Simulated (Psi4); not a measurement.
Run report: SnH2ClO2F, single-point calculation

The run: single-point calculation of SnH2ClO2F, SMILES [OH][Sn]([OH])([F])[Cl]. Method and program: PBE0/def2-TZVP, RKS, core potentials def2 (Psi4 1.11).

The geometry comes from this level: PBE0-D4/def2-TZVP.

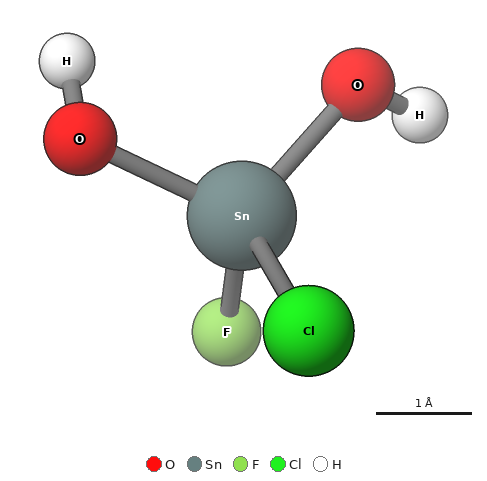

Figure 1. The input geometry (ball-and-stick view, seen at a tilt). Sticks mark near contacts. Bond lengths as drawn: Cl–Sn 2.28 Å, F–Sn 1.90 Å, H–O 0.96 Å and O–Sn 1.93 Å.

Key numbers:

```tsv
quantity	value
outcome	converged
total energy	−925.839033 hartree
basis functions	192
HOMO	−9.71 eV
LUMO	−2.41 eV
dipole moment	1.95 D
hardware	1 thread of AMD EPYC (Zen 5), 16 GiB of memory available, shared host
wall time	14 s
peak memory	0.95 GiB
```

Input (job.inp):
```
memory 1600 MB

molecule {
  0 1
  O     -1.202700     0.265400     1.070600
  Sn     0.105700     0.137100    -0.348100
  O      1.749700    -0.555400     0.380100
  F     -0.622700    -1.059600    -1.637000
  Cl     0.535300     2.091100    -1.441600
  H     -2.105300     0.140800     0.762000
  H      1.601300    -1.087200     1.168300
  symmetry c1
}

set basis def2-TZVP
set scf_type df
set damping_percentage 30

result, w = energy("pbe0", return_wfn=True)
print_variables()
```

Run as:
```bash
psi4 -n 1 job.inp job.out
```

Output:
```
Psi4 1.11 release

   => Loading Basis Set <=

    Name: DEF2-TZVP
    Role: ORBITAL
    Keyword: BASIS

    !!!  WARNING: ECP capability is in beta. Please check occupations closely.  !!!

         ---------------------------------------------------------
                                   SCF
                              RKS Reference
                        1 Threads,   1525 MiB Core
         ---------------------------------------------------------

  ==> Geometry <==

    Molecular point group: c1
    Full point group: C1

    Geometry (in Angstrom), charge = 0, multiplicity = 1:

       Center              X                  Y                   Z               Mass
    ------------   -----------------  -----------------  -----------------  -----------------
         O           -1.336450892797    -0.041702538838     1.542519388711    15.994914619570
         SN          -0.028050892797    -0.170002538838     0.123819388711   119.902201630000
         O            1.615949107203    -0.862502538838     0.852019388711    15.994914619570
         F           -0.756450892797    -1.366702538838    -1.165080611289    18.998403162730
         CL           0.401549107203     1.783997461162    -0.969680611289    34.968852682000
         H           -2.239050892797    -0.166302538838     1.233919388711     1.007825032230
         H            1.467549107203    -1.394302538838     1.640219388711     1.007825032230

  Running in c1 symmetry.

  Rotational constants: A =      0.09683  B =      0.05995  C =      0.05809 [cm^-1]
  Rotational constants: A =   2903.02199  B =   1797.14987  C =   1741.54126 [MHz]
  Nuclear repulsion =  366.949026500328330

  Charge       = 0
  Multiplicity = 1
  Electrons    = 66
  Nalpha       = 33
  Nbeta        = 33

  ==> Algorithm <==

  SCF Algorithm Type is DF.
  DIIS enabled.
  MOM disabled.
  Fractional occupation disabled.
  Guess Type is SAD.
  Energy threshold   = 1.00e-06
  Density threshold  = 1.00e-06
  Integral threshold = 1.00e-12

  ==> Primary Basis <==

  Basis Set: DEF2-TZVP
    Blend: DEF2-TZVP
    Number of shells: 70
    Number of basis functions: 192
    Number of Cartesian functions: 221
    Spherical Harmonics?: true
    Max angular momentum: 3

  Core potential: DEF2-TZVP
    Number of shells: 4
    Number of ECP primitives: 18
    Number of ECP core electrons: 28
    Max angular momentum: 3

  ==> DFT Potential <==

   => LibXC <=

    Version 7.1.2

   => Composite Functional: PBE0 <=

    PBE0 Hyb-GGA Exchange-Correlation Functional

    Deriv               =              1
    GGA                 =           TRUE
    Meta                =          FALSE

    Exchange Hybrid     =           TRUE
    MP2 Hybrid          =          FALSE

   => Exchange Functionals <=

    0.7500   Perdew, Burke & Ernzerhof

   => Exact (HF) Exchange <=

    0.2500               HF

   => Correlation Functionals <=

    1.0000   Perdew, Burke & Ernzerhof

   => LibXC Density Thresholds  <==

    XC_HYB_GGA_XC_PBEH:  1.00E-15

   => Molecular Quadrature <=

    Radial Scheme          =       TREUTLER
    Pruning Scheme         =           NONE
    Nuclear Scheme         =       TREUTLER

    Blocking Scheme        =         OCTREE
    BS radius alpha        =              1
    Pruning alpha          =              1
    Radial Points          =             75
    Spherical Points       =            302
    Total Points           =         152007
    Total Blocks           =           1204
    Max Points             =            256
    Max Functions          =            178
    Weights Tolerance      =       1.00E-15

   => Loading Basis Set <=

    Name: (DEF2-TZVP AUX)
    Role: JKFIT
    Keyword: DF_BASIS_SCF

  ==> Integral Setup <==

  DFHelper Memory: AOs need 0.169 GiB; user supplied 0.578 GiB.
  SCF_SUBTYPE=INCORE selected. In-core MEM_DF algorithm will be used.
  Using in-core AOs.

  ==> MemDFJK: Density-Fitted J/K Matrices <==

    J tasked:                   Yes
    K tasked:                   Yes
    wK tasked:                   No
    Memory [MiB]:               591
    Algorithm:                 Core
    Schwarz Cutoff:           1E-12
    Mask sparsity (%):       6.7057
    Fitting Condition:        1E-10

   => Auxiliary Basis Set <=

  Basis Set: (DEF2-TZVP AUX)
    Blend: DEF2-UNIVERSAL-JKFIT
    Number of shells: 171
    Number of basis functions: 613
    Number of Cartesian functions: 783
    Spherical Harmonics?: true
    Max angular momentum: 5

  Cached 100.0% of DFT collocation blocks in 0.540 [GiB].

  Minimum eigenvalue in the overlap matrix is 2.7129296325E-03.
  Reciprocal condition number of the overlap matrix is 5.1132724107E-04.
    Using symmetric orthogonalization.

  ==> Pre-Iterations <==

  SCF Guess: Superposition of Atomic Densities via on-the-fly atomic UHF (no occupation information).

 WARNING: Atomic UHF is not converging! Try casting from a smaller basis or call Rob at CCMST.
   -------------------------
    Irrep   Nso     Nmo
   -------------------------
     A        192     192
   -------------------------
    Total     192     192
   -------------------------

  ==> Iterations <==

                           Total Energy        Delta E     RMS |[F,P]|

   @DF-RKS iter SAD:  -924.00057248130815   -9.24001e+02   0.00000e+00
   @DF-RKS iter   1:  -925.35954125760202   -1.35897e+00   6.04374e-03 DIIS/ADIIS
   @DF-RKS iter   2:  -924.66823821831451    6.91303e-01   9.06840e-03 DIIS/ADIIS/DAMP=30%
   @DF-RKS iter   3:  -923.44878866886495    1.21945e+00   1.28327e-03 DIIS/ADIIS/DAMP=30%
   @DF-RKS iter   4:  -925.01699626753805   -1.56821e+00   1.40270e-03 DIIS/ADIIS/DAMP=30%
   @DF-RKS iter   5:  -925.60813347959106   -5.91137e-01   8.69535e-04 DIIS/ADIIS/DAMP=30%
   @DF-RKS iter   6:  -925.71346808865405   -1.05335e-01   5.89233e-04 DIIS/ADIIS/DAMP=30%
   @DF-RKS iter   7:  -925.72012082024060   -6.65273e-03   3.19752e-04 DIIS/ADIIS/DAMP=30%
   @DF-RKS iter   8:  -925.76802985013046   -4.79090e-02   1.72337e-04 DIIS/ADIIS/DAMP=30%
   @DF-RKS iter   9:  -925.81029667864095   -4.22668e-02   1.02578e-04 DIIS/ADIIS/DAMP=30%
   @DF-RKS iter  10:  -925.82352833790605   -1.32317e-02   6.66308e-05 DIIS/DAMP=30%
   @DF-RKS iter  11:  -925.82980290282364   -6.27456e-03   4.23712e-05 DIIS/DAMP=30%
   @DF-RKS iter  12:  -925.83162385350795   -1.82095e-03   1.70055e-05 DIIS/DAMP=30%
   @DF-RKS iter  13:  -925.83568332084042   -4.05947e-03   7.39740e-06 DIIS/DAMP=30%
   @DF-RKS iter  14:  -925.83764247916213   -1.95916e-03   4.32826e-06 DIIS/DAMP=30%
   @DF-RKS iter  15:  -925.83795148066918   -3.09002e-04   9.75607e-07 DIIS/DAMP=30%
   @DF-RKS iter  16:  -925.83866954064911   -7.18060e-04   6.35201e-07 DIIS/DAMP=30%
   @DF-RKS iter  17:  -925.83901899999091   -3.49459e-04   2.14997e-07 DIIS/DAMP=30%
   @DF-RKS iter  18:  -925.83899095771801    2.80423e-05   2.28270e-07 DIIS/DAMP=30%
   @DF-RKS iter  19:  -925.83902449507082   -3.35374e-05   1.50684e-07 DIIS/DAMP=30%
   @DF-RKS iter  20:  -925.83903164694391   -7.15187e-06   9.83115e-08 DIIS/DAMP=30%
   @DF-RKS iter  21:  -925.83904041108849   -8.76414e-06   4.37481e-08 DIIS/DAMP=30%
   @DF-RKS iter  22:  -925.83903160106854    8.81002e-06   3.61744e-08 DIIS/DAMP=30%
   @DF-RKS iter  23:  -925.83903250415426   -9.03086e-07   8.94114e-09 DIIS/DAMP=30%
  Energy and wave function converged.

  ==> Post-Iterations <==

   Electrons on quadrature grid:
      Ntotal   =   65.9999867495 ; deviation = -1.325e-05

    Orbital Energies [Eh]
    ---------------------

    Doubly Occupied:

       1A   -101.721649     2A    -24.747072     3A    -19.237363
       4A    -19.237256     5A     -9.547937     6A     -7.280392
       7A     -7.274439     8A     -7.274402     9A     -5.210513
      10A     -3.545478    11A     -3.544190    12A     -3.542907
      13A     -1.204264    14A     -1.136312    15A     -1.125292
      16A     -1.109020    17A     -1.108690    18A     -1.095436
      19A     -1.025737    20A     -1.007173    21A     -0.853464
      22A     -0.582731    23A     -0.525252    24A     -0.492184
      25A     -0.444327    26A     -0.431577    27A     -0.421899
      28A     -0.397229    29A     -0.386389    30A     -0.367334
      31A     -0.363116    32A     -0.358108    33A     -0.357016

    Virtual:

      34A     -0.088560    35A      0.011707    36A      0.019415
      37A      0.027772    38A      0.078881    39A      0.093516
      40A      0.111527    41A      0.127992    42A      0.141506
      43A      0.202642    44A      0.225296    45A      0.235104
      46A      0.239301    47A      0.265913    48A      0.281504
      49A      0.345473    50A      0.362866    51A      0.371018
      52A      0.406081    53A      0.423923    54A      0.446696
      55A      0.461385    56A      0.477422    57A      0.484511
      58A      0.501909    59A      0.510009    60A      0.527401
      61A      0.556598    62A      0.580195    63A      0.610354
      64A      0.627136    65A      0.643254    66A      0.672728
      67A      0.681021    68A      0.691070    69A      0.726117
      70A      0.753377    71A      0.798193    72A      0.819817
      73A      0.831238    74A      0.847219    75A      0.896836
      76A      0.917561    77A      0.958034    78A      0.958664
      79A      1.002534    80A      1.018010    81A      1.063656
      82A      1.094299    83A      1.104435    84A      1.174527
      85A      1.216403    86A      1.281289    87A      1.304405
      88A      1.314946    89A      1.486372    90A      1.543041
      91A      1.640451    92A      1.648165    93A      1.740231
      94A      1.755147    95A      1.763821    96A      1.791635
      97A      1.805042    98A      1.872360    99A      1.879160
     100A      1.904883   101A      1.968140   102A      2.001878
     103A      2.028172   104A      2.050389   105A      2.066881
     106A      2.068737   107A      2.073570   108A      2.076954
     109A      2.083916   110A      2.111715   111A      2.119729
     112A      2.136493   113A      2.163077   114A      2.191377
     115A      2.232964   116A      2.244388   117A      2.252117
     118A      2.273406   119A      2.307128   120A      2.322218
     121A      2.354700   122A      2.447030   123A      2.465414
     124A      2.519774   125A      2.527206   126A      2.556955
     127A      2.579864   128A      2.645260   129A      2.663506
     130A      2.672108   131A      2.714929   132A      2.732745
     133A      2.744361   134A      2.851583   135A      2.915145
     136A      3.132327   137A      3.285903   138A      3.314802
     139A      3.342340   140A      3.517905   141A      3.754468
     142A      3.783860   143A      3.962493   144A      4.061142
     145A      5.104454   146A      5.110178   147A      5.123791
     148A      5.133557   149A      5.168055   150A      5.174581
     151A      5.200502   152A      5.212605   153A      5.387189
     154A      5.391724   155A      5.422367   156A      5.434163
     157A      6.165192   158A      6.169274   159A      6.336281
     160A      6.348390   161A      6.436567   162A      6.451057
     163A      6.462804   164A      6.482679   165A      6.726296
     166A      6.750375   167A      6.899380   168A      6.902336
     169A      6.904835   170A      6.905113   171A      6.916984
     172A      6.923641   173A      6.928678   174A      6.976834
     175A      6.979458   176A      8.329101   177A      8.335078
     178A      8.484101   179A      8.489008   180A      8.735987
     181A     10.745273   182A     10.752451   183A     10.952027
     184A     24.987197   185A     36.613763   186A     36.934409
     187A     36.997787   188A     37.024578   189A     43.469509
     190A     43.538587   191A     56.980608   192A    113.670702

    Final Occupation by Irrep:
              A
    DOCC [    33 ]
    NA   [    33 ]
    NB   [    33 ]

  @DF-RKS Final Energy:  -925.83903250415426

   => Energetics <=

    Nuclear Repulsion Energy =            366.9490265003283298
    One-Electron Energy =               -2091.7506560075617017
    Two-Electron Energy =                 855.4419008521101659
    DFT Exchange-Correlation Energy =     -56.4793038490310124
    Empirical Dispersion Energy =           0.0000000000000000
    VV10 Nonlocal Energy =                  0.0000000000000000
    Total Energy =                       -925.8390325041542610

Computation Completed

Properties will be evaluated at   0.000000,   0.000000,   0.000000 [a0]

Properties computed using the SCF density matrix

 Multipole Moments:

 ------------------------------------------------------------------------------------
     Multipole            Electronic (a.u.)      Nuclear  (a.u.)        Total (a.u.)
 ------------------------------------------------------------------------------------

 L = 1.  Multiply by 2.5417464519 to convert [e a0] to [Debye]
 Dipole X            :         -2.0636073            1.6358246           -0.4277827
 Dipole Y            :        -10.5005661           10.3808938           -0.1196723
 Dipole Z            :          4.8130282           -4.1872936            0.6257346
 Magnitude           :                                                    0.7673743

 ------------------------------------------------------------------------------------

	total time  =         13 seconds =       0.22 minutes

  Variable Map:
  ----------------------------------------------------------------------------
  "CURRENT ENERGY"              =>    -925.839032504154
  "CURRENT REFERENCE ENERGY"    =>    -925.839032504154
  "DD SOLVATION ENERGY"         =>       0.000000000000
  "DFT FUNCTIONAL TOTAL ENERGY" =>    -925.839032504154
  "DFT TOTAL ENERGY"            =>    -925.839032504154
  "DFT VV10 ENERGY"             =>       0.000000000000
  "DFT XC ENERGY"               =>     -56.479303849031
  "GRID ELECTRONS ALPHA"        =>      32.999993374732
  "GRID ELECTRONS BETA"         =>      32.999993374732
  "GRID ELECTRONS TOTAL"        =>      65.999986749463
  "NUCLEAR REPULSION ENERGY"    =>     366.949026500328
  "ONE-ELECTRON ENERGY"         =>   -2091.750656007562
  "PCM POLARIZATION ENERGY"     =>       0.000000000000
  "PE ENERGY"                   =>       0.000000000000
  "SCF ITERATION ENERGY"        =>    -925.839032504154
  "SCF ITERATIONS"              =>      23.000000000000
  "SCF TOTAL ENERGY"            =>    -925.839032504154
  "TWO-ELECTRON ENERGY"         =>     855.441900852110
  "XC GRID RADIAL POINTS"       =>      75.000000000000
  "XC GRID SPHERICAL POINTS"    =>     302.000000000000
  "XC GRID TOTAL POINTS"        =>  152007.000000000000

  Array Variable Map:
  ----------------------------------------------------------------------------
  "CURRENT DIPOLE"              =>      -0.427782709291 ... 0.625734610369 1 by 3
  "SCF DIPOLE"                  =>      -0.427782709291 ... 0.625734610369 1 by 3
  "SCF TOTAL ENERGIES"          =>    -924.000572481308 ... -925.839032504154 1 by 24

    Psi4 run time: 0:00:13.14
```

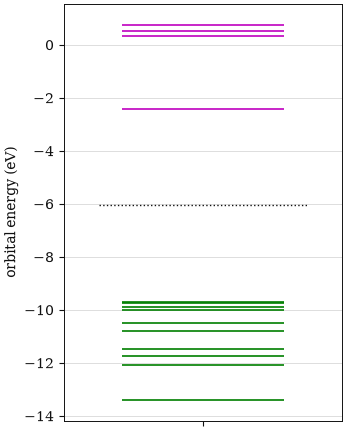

Figure 2. Orbital energies near the frontier; the dotted line parts filled from empty levels, and levels within 0.02 eV of each other stand side by side. Highest filled −9.71 eV, lowest empty −2.41 eV, 7.30 eV apart.
